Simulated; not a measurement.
# Transmission over the surface Brillouin zone: Ta(110) / one layer of Li(110) / Ta(110)

Electrons pass Ta(110) / one layer of Li(110) / Ta(110) along the stacking direction (PBEsol). Each point is one wave vector in the plane, which is kept on the way through; one spin is counted, at 0.01 eV from the Fermi level. The mesh has 26 × 26 points. All parts share one lattice in the plane, so those that would have another are stretched or squeezed there. The atoms stand where they were built, without relaxation. Spin–orbit coupling is left out.

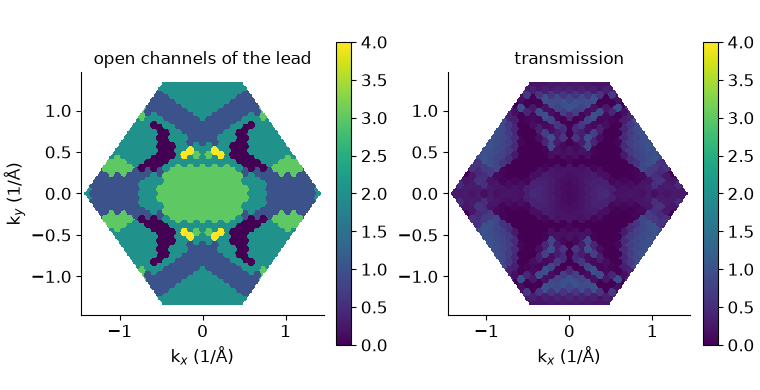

Averaged over the zone the lead offers 1.73 channels a cell and 0.34 passes, 20 %. Over 9 % of the zone the lead has no channel at this energy, so nothing can pass there.

Unless a measurement is named, the values are calculated.

Cost of the run (SCF and transmission, PBEsol, LiTa9, 10 atoms, k-mesh 14×14×2, cutoff 420 eV): 3.5 min of wall time on 4 threads of Arm Neoverse V2, shared host.
